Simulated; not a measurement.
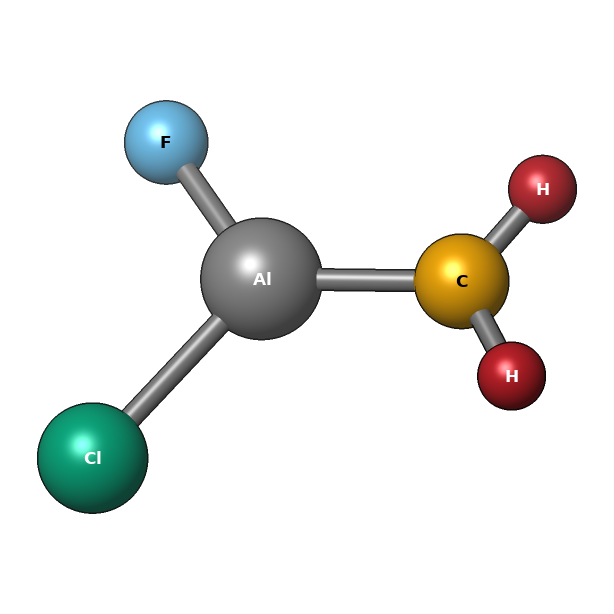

The picture shows a molecular structure as a ball-and-stick model. Every bond is drawn as one stick, whatever its order.

Charge −1, singlet. The computed structure is the end point of a PBE0-D4/def2-TZVPD optimisation. No frequency run is at hand to confirm it as a minimum.

Question: What is the molecular formula?

Answer: CH₂AlClF⁻, 6 atoms: 1 carbon, 2 hydrogen, 1 aluminium, 1 chlorine and 1 fluorine.

Question: Count the bonded pairs by element.

Answer: 2 C–H, 1 C–Al, 1 Al–F, 1 Al–Cl.

Question: Give a SMILES string for it.

Answer: [CH2-][Al]([F])[Cl]

Question: Which point group does it belong to?

Answer: Cs.

A run of the PBE0-D4/def2-TZVPD relaxation behind this (6 atoms in its input) needed 82 s on 2 threads of Arm Neoverse V2. The host was shared, and the program was a development build.
